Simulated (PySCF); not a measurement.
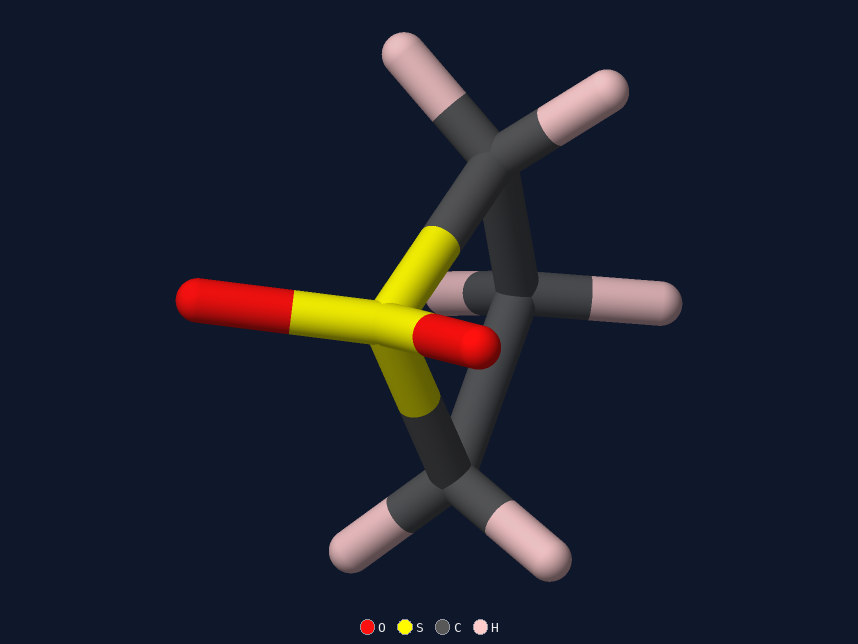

Geometry: a frame of a GFN2-xTB molecular-dynamics simulation, not a minimum. Method: PBE0/pcSseg-1, gas phase (PySCF 2.14.0).

Computed properties:

The species is C3H6O2S (`O=S1(=O)CCC1`).
- dipole moment: 4.75 D
- HOMO energy (Kohn–Sham orbital): −8.26 eV
- LUMO energy (Kohn–Sham orbital): 0.15 eV
- HOMO–LUMO gap: 8.40 eV

Run time: the PBE0/pcSseg-1 NMR shielding run behind this (12 atoms in its input) needed 33 s of wall time on one thread (processor not recorded).
